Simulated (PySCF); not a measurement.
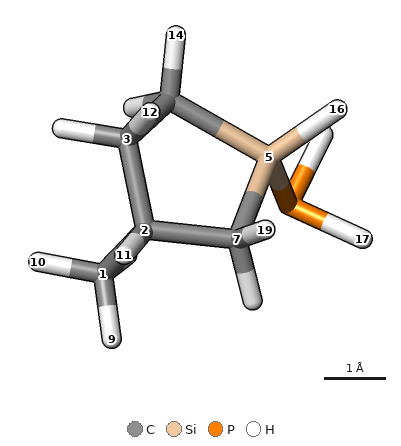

Fig. 1: The input geometry (stick view, seen at a tilt; atoms are numbered from 1 in the order of the input).

**Spin–spin coupling calculation, with input and output: C₅H₁₃PSi**

The run: spin–spin coupling calculation of C₅H₁₃PSi. Method and program: HF/cc-pVDZ indirect spin-spin coupling, non-relativistic, IEF-PCM dichloromethane (PySCF 2.14.0).

The geometry comes from this level: GFN2-xTB. It belongs to a series of runs on one base structure; here: solvent dichloromethane; HF/cc-pVDZ; grid level 3. Figures and captions count atoms from 1; the log counts them from 0 in places.

## The program's output
```
final grid: 236456 points
cycle   1  E = -826.5266658555  dE =  1.361e+00  |g| = 4.046e-01  |ddm| = 6.869e+00
cycle   2  E = -826.5953087581  dE = -6.864e-02  |g| = 1.124e-01  |ddm| = 1.065e+00
cycle   3  E = -826.6010746048  dE = -5.766e-03  |g| = 3.763e-02  |ddm| = 3.575e-01
cycle   4  E = -826.6015655775  dE = -4.910e-04  |g| = 8.454e-03  |ddm| = 9.248e-02
cycle   5  E = -826.6016033775  dE = -3.780e-05  |g| = 2.270e-03  |ddm| = 2.537e-02
cycle   6  E = -826.6016077789  dE = -4.401e-06  |g| = 6.639e-04  |ddm| = 1.078e-02
cycle   7  E = -826.6016081107  dE = -3.319e-07  |g| = 2.057e-04  |ddm| = 3.042e-03
cycle   8  E = -826.6016081447  dE = -3.393e-08  |g| = 4.483e-05  |ddm| = 1.083e-03
cycle   9  E = -826.6016081462  dE = -1.542e-09  |g| = 1.457e-05  |ddm| = 2.069e-04
cycle  10  E = -826.6016081464  dE = -1.721e-10  |g| = 4.547e-06  |ddm| = 6.569e-05
converged SCF energy = -826.6016081464

Indirect spin-spin couplings (Hz)
  i      j    bonds     total        FC       PSO       DSO        SD
  0 C    1 C    1     65.029    65.138    -0.346     0.237         -
  0 C    2 C    2     -5.118    -5.029    -0.120     0.032         -
  0 C    3 C    3      1.330     1.313    -0.013     0.029         -
  0 C    4 Si   3     -0.803    -0.822     0.012    -0.009     0.017
  0 C    5 P    4      6.390     6.412    -0.031     0.024    -0.015
  0 C    6 C    2     -4.298    -4.227    -0.110     0.038         -
  0 C    7 H    1    150.308   148.755     0.678     0.876         -
  0 C    8 H    1    153.347   151.848     0.742     0.757         -
  0 C    9 H    1    151.600   150.102     0.738     0.760         -
  0 C   10 H    2     -8.593    -8.568     0.057    -0.082         -
  0 C   11 H    3      8.339     8.470     0.273    -0.404         -
  0 C   12 H    3      3.254     3.157    -0.000     0.097         -
  0 C   13 H    4     -0.237    -0.152     0.223    -0.308         -
  0 C   15 H    4     -0.415    -0.204     0.136    -0.347         -
  0 C   16 H    5      0.246     0.346     0.034    -0.134         -
  0 C   17 H    5      0.380     0.550     0.057    -0.228         -
  0 C   18 H    3      8.355     8.466     0.266    -0.378         -
  0 C   19 H    3      4.630     4.475    -0.044     0.199         -
  1 C    2 C    1     66.604    66.761    -0.425     0.268         -
  1 C    3 C    2     -3.308    -3.234    -0.133     0.058         -
  1 C    4 Si   2      2.807     2.623     0.189    -0.038     0.032
  1 C    5 P    3      0.250     0.315    -0.015    -0.027    -0.023
  1 C    6 C    1     63.190    63.343    -0.425     0.273         -
  1 C    7 H    2     -8.649    -8.765     0.071     0.046         -
  1 C    8 H    2     -8.202    -8.271     0.096    -0.027         -
  1 C    9 H    2     -7.693    -7.771     0.110    -0.032         -
  1 C   10 H    1    164.674   163.116     0.403     1.155         -
  1 C   11 H    2     -8.614    -8.670    -0.001     0.056         -
  1 C   12 H    2     -6.884    -6.958     0.070     0.003         -
  1 C   13 H    3      8.487     8.601     0.235    -0.348         -
  1 C   14 H    3      0.821     0.799     0.008     0.014         -
  1 C   15 H    3      1.792     1.998     0.083    -0.289         -
  1 C   16 H    4     -0.160    -0.048     0.061    -0.173         -
  1 C   17 H    4     -0.582    -0.400     0.086    -0.268         -
  1 C   18 H    2     -8.375    -8.453     0.038     0.041         -
  1 C   19 H    2     -8.198    -8.362     0.128     0.037         -
  2 C    3 C    1     62.337    62.349    -0.258     0.246         -
  2 C    4 Si   2      2.332     2.167     0.163    -0.031     0.033
  2 C    5 P    3      2.742     2.803    -0.022    -0.066     0.027
  2 C    6 C    2     -2.743    -2.657    -0.142     0.055         -
  2 C    7 H    3      2.022     1.970    -0.026     0.078         -
  2 C    8 H    3      8.445     8.569     0.255    -0.379         -
  2 C    9 H    3      3.089     3.012    -0.051     0.128         -
  2 C   10 H    2     -7.283    -7.302     0.027    -0.009         -
  2 C   11 H    1    160.630   159.045     0.566     1.019         -
  2 C   12 H    1    160.502   159.017     0.498     0.987         -
  2 C   13 H    2     -8.690    -8.795     0.156    -0.051         -
  2 C   14 H    2     -8.932    -9.027     0.098    -0.004         -
  2 C   15 H    3      0.621     0.758     0.035    -0.173         -
  2 C   17 H    4     -0.402    -0.270     0.089    -0.221         -
  2 C   18 H    3      0.938     0.909     0.014     0.015         -
  2 C   19 H    3      8.277     8.382     0.274    -0.380         -
  3 C    4 Si   1    -87.194   -86.611     1.088    -0.121    -1.549
  3 C    5 P    2     11.985    12.087    -0.124    -0.002     0.025
  3 C    6 C    2      3.476     3.520    -0.074     0.030         -
  3 C    8 H    4     -0.217    -0.163     0.219    -0.273         -
  3 C    9 H    4     -0.210    -0.261     0.073    -0.023         -
  3 C   10 H    3      7.387     7.498     0.271    -0.382         -
  3 C   11 H    2     -8.284    -8.405     0.130    -0.009         -
  3 C   12 H    2     -8.218    -8.329     0.179    -0.069         -
  3 C   13 H    1    156.744   154.798     0.990     0.956         -
  3 C   14 H    1    157.721   155.742     0.954     1.025         -
  3 C   15 H    2      3.957     4.169    -0.067    -0.145         -
  3 C   16 H    3      5.639     5.942     0.041    -0.344         -
  3 C   17 H    3     -0.825    -0.786    -0.027    -0.012         -
  3 C   18 H    3     -0.241    -0.182     0.118    -0.177         -
  3 C   19 H    3      2.219     2.360     0.180    -0.321         -
  4 Si   5 P    1    -75.734   -70.726     4.486    -0.092    -9.402
  4 Si   6 C    1    -86.914   -86.324     1.078    -0.124    -1.545
  4 Si   7 H    4      0.562     0.622     0.144    -0.254     0.050
  4 Si   8 H    4      0.449     0.398    -0.087     0.115     0.023
  4 Si   9 H    4      0.633     0.568    -0.137     0.171     0.031
  4 Si  10 H    3    -11.636   -11.731    -0.200     0.256     0.039
  4 Si  11 H    3     -0.898    -0.993     0.044    -0.008     0.059
  4 Si  12 H    3    -13.222   -13.313    -0.213     0.263     0.040
  4 Si  13 H    2     13.164    13.248     0.132     0.053    -0.269
  4 Si  14 H    2     15.137    15.188     0.117     0.008    -0.175
  4 Si  15 H    1   -213.917  -214.370     0.836    -0.380    -0.003
  4 Si  16 H    2     16.473    16.414     0.179    -0.036    -0.084
  4 Si  17 H    2     16.522    16.452     0.186    -0.032    -0.084
  4 Si  18 H    2     14.893    14.867     0.142     0.015    -0.131
  4 Si  19 H    2     13.545    13.698     0.119     0.036    -0.308
  5 P    6 C    2      8.170     8.136    -0.006    -0.005     0.045
  5 P    7 H    5     -1.914    -2.048    -0.425     0.593    -0.033
  5 P    8 H    5     -0.860    -0.870     0.105    -0.033    -0.062
  5 P    9 H    5      0.373     0.384     0.198    -0.206    -0.003
  5 P   10 H    4      2.185     2.339     0.262    -0.412    -0.004
  5 P   11 H    4     -0.424    -0.267     0.167    -0.425     0.101
  5 P   12 H    4      1.688     1.814     0.196    -0.325     0.002
  5 P   13 H    3      2.723     2.941     0.161    -0.311    -0.067
  5 P   14 H    3      3.999     4.055    -0.040     0.236    -0.252
  5 P   15 H    2     -4.131    -3.156    -0.424    -0.353    -0.198
  5 P   16 H    1    234.648   230.574     4.820     0.466    -1.213
  5 P   17 H    1    234.606   230.564     4.803     0.460    -1.222
  5 P   18 H    3      7.269     7.611     0.162    -0.441    -0.063
  5 P   19 H    3      1.485     1.463     0.105     0.155    -0.238
  6 C    7 H    3      3.560     3.413    -0.055     0.202         -
  6 C    8 H    3      2.121     2.017     0.024     0.079         -
  6 C    9 H    3      9.116     9.210     0.281    -0.375         -
  6 C   10 H    2     -8.513    -8.587     0.096    -0.022         -
  6 C   11 H    3      1.800     1.672     0.009     0.120         -
  6 C   12 H    3      7.655     7.759     0.289    -0.393         -
  6 C   13 H    3      1.423     1.566     0.161    -0.304         -
  6 C   14 H    3      0.050     0.128     0.116    -0.193         -
  6 C   15 H    2      3.226     3.424    -0.077    -0.121         -
  6 C   16 H    3     -0.168    -0.166    -0.043     0.041         -
  6 C   17 H    3      4.771     5.069     0.037    -0.334         -
  6 C   18 H    1    154.813   152.826     0.978     1.010         -
  6 C   19 H    1    158.806   156.864     0.913     1.029         -
  7 H    8 H    2    -22.621   -22.390     1.796    -2.028         -
  7 H    9 H    2    -22.060   -21.779     1.806    -2.088         -
  7 H   10 H    3     12.635    13.405     1.747    -2.516         -
  7 H   11 H    4     -1.401    -0.948     1.152    -1.604         -
  7 H   12 H    4     -0.494    -0.503     0.300    -0.291         -
  7 H   13 H    5     -0.422    -0.169     0.671    -0.924         -
  7 H   14 H    5      0.964    -0.046    -1.624     2.634         -
  7 H   15 H    5     -1.197    -0.106     0.264    -1.354         -
  7 H   16 H    6     -0.787    -0.230    -0.159    -0.398         -
  7 H   17 H    6     -0.802    -0.036    -0.107    -0.659         -
  7 H   18 H    4     -0.890    -0.440     1.124    -1.575         -
  8 H    9 H    2    -22.278   -21.845     1.944    -2.377         -
  8 H   10 H    3      5.046     4.939     0.133    -0.026         -
  8 H   11 H    4      0.670     1.122     1.218    -1.669         -
  8 H   12 H    4     -0.805    -0.439     0.986    -1.352         -
  8 H   13 H    5     -0.792    -0.313     1.074    -1.553         -
  8 H   14 H    5     -0.221    -0.042     0.687    -0.867         -
  8 H   15 H    5     -0.690     0.009     0.589    -1.288         -
  8 H   16 H    6     -0.210    -0.002     0.128    -0.336         -
  8 H   17 H    6     -0.793    -0.115     0.408    -1.086         -
  8 H   18 H    4     -0.970    -0.707     0.791    -1.054         -
  9 H   10 H    3      2.774     2.801     0.344    -0.371         -
  9 H   11 H    4     -0.838    -0.473     0.946    -1.312         -
  9 H   13 H    5     -0.226     0.043     0.754    -1.022         -
  9 H   14 H    5      0.327    -0.002    -0.371     0.699         -
  9 H   15 H    5     -0.828    -0.125     0.689    -1.393         -
  9 H   16 H    6     -0.562    -0.057     0.509    -1.015         -
  9 H   17 H    6     -0.376     0.144     0.431    -0.951         -
  9 H   18 H    4      1.347     1.800     1.240    -1.693         -
  9 H   19 H    4     -0.204     0.147     1.078    -1.430         -
 10 H   11 H    3      5.391     5.165    -0.054     0.280         -
 10 H   12 H    3      2.033     2.041     0.312    -0.320         -
 10 H   13 H    4     -0.563    -0.107     1.169    -1.625         -
 10 H   14 H    4     -1.439    -0.984     1.130    -1.584         -
 10 H   16 H    5     -0.489    -0.080     0.529    -0.938         -
 10 H   18 H    3      7.507     7.174    -0.156     0.489         -
 10 H   19 H    3      1.820     1.921     0.573    -0.674         -
 11 H   12 H    2    -22.011   -21.737     1.600    -1.874         -
 11 H   13 H    3      7.786     7.426    -0.034     0.394         -
 11 H   14 H    3     12.483    13.193     1.691    -2.402         -
 11 H   15 H    4     -0.222    -0.217    -0.140     0.134         -
 11 H   16 H    5     -0.526     0.037     0.441    -1.004         -
 11 H   17 H    5     -0.486    -0.001     0.423    -0.909         -
 11 H   19 H    4     -0.978    -0.529     1.126    -1.575         -
 12 H   13 H    3      1.771     1.905     0.633    -0.767         -
 12 H   14 H    3      8.280     7.968    -0.059     0.371         -
 12 H   15 H    4     -0.932    -0.280     0.809    -1.461         -
 12 H   16 H    5     -0.288     0.316     0.572    -1.176         -
 12 H   17 H    5     -0.576    -0.156     0.471    -0.892         -
 12 H   18 H    4     -1.141    -0.714     1.084    -1.510         -
 12 H   19 H    4      0.981     1.481     1.264    -1.764         -
 13 H   14 H    2    -24.863   -24.916     1.806    -1.752         -
 13 H   15 H    3      2.304     2.189    -0.117     0.232         -
 13 H   16 H    4     -0.951    -0.109     0.465    -1.307         -
 13 H   17 H    4     -0.298    -0.281     0.041    -0.058         -
 13 H   18 H    4     -0.339     0.034     0.583    -0.956         -
 13 H   19 H    4     -1.261    -0.517     1.071    -1.816         -
 14 H   15 H    3      2.466     3.613     0.703    -1.849         -
 14 H   16 H    4     -1.228    -0.184     0.338    -1.382         -
 14 H   17 H    4     -0.239    -0.255    -0.177     0.193         -
 14 H   18 H    4     -0.925    -0.290     1.071    -1.706         -
 14 H   19 H    4     -0.383     0.049     0.685    -1.116         -
 15 H   16 H    3      2.222     2.117    -0.077     0.182         -
 15 H   17 H    3      3.630     3.398    -0.121     0.353         -
 15 H   18 H    3      3.567     3.325    -0.243     0.484         -
 15 H   19 H    3      0.024     0.813     0.518    -1.307         -
 16 H   17 H    2    -23.307   -23.307     0.804    -0.804         -
 16 H   18 H    4     -0.739    -0.556     0.235    -0.419         -
 16 H   19 H    4      0.271    -0.134    -0.428     0.834         -
 17 H   18 H    4     -0.243     0.562     0.471    -1.276         -
 17 H   19 H    4     -1.264    -0.310     0.340    -1.294         -
 18 H   19 H    2    -24.734   -24.794     1.767    -1.707         -
```

This output came from the following input.

## Input
```
{"job": {"kind": "j", "xc": "HF", "basis": "cc-pVDZ", "solvent": "dichloromethane", "grid": 3}, "charge": 0, "multiplicity": 1}
C     -1.534400    -1.009214    -0.739729
C     -1.296287    -0.160468     0.505388
C     -1.062244     1.309729     0.146591
C      0.297883     1.463519    -0.533606
Si     1.405250     0.209457     0.380982
P      2.442445    -1.153691    -1.071973
C     -0.054887    -0.653144     1.256657
H     -0.635770    -1.052145    -1.352414
H     -1.799530    -2.026937    -0.459692
H     -2.345853    -0.598892    -1.337942
H     -2.182314    -0.235451     1.147334
H     -1.062487     1.893326     1.069760
H     -1.868128     1.687644    -0.485772
H      0.645958     2.491827    -0.463565
H      0.221087     1.226457    -1.594780
H      2.305529     0.859535     1.352769
H      3.120888    -1.857372    -0.093836
H      3.511682    -0.302302    -1.280477
H     -0.105396    -0.340455     2.299262
H     -0.008573    -1.740743     1.252007
```

The first line tells a small driver script what to run in PySCF; the rest is the geometry in Å.

Launched with:
```bash
OMP_NUM_THREADS=1 python <driver script> task.json out
```

## Results in brief

```csv
quantity,value
outcome,converged
total energy,−826.601608 hartree
HOMO,−9.81 eV
LUMO,4.26 eV
dipole moment,1.15 D
hardware,"1 CPU thread, shared host"
wall time,63 s
peak memory,0.99 GiB
```

## Notes

Settings noted for this run: solvent dichloromethane; HF/cc-pVDZ; grid level 3.

Hardware used: one thread of Arm Neoverse N1. The machine was shared with other jobs.
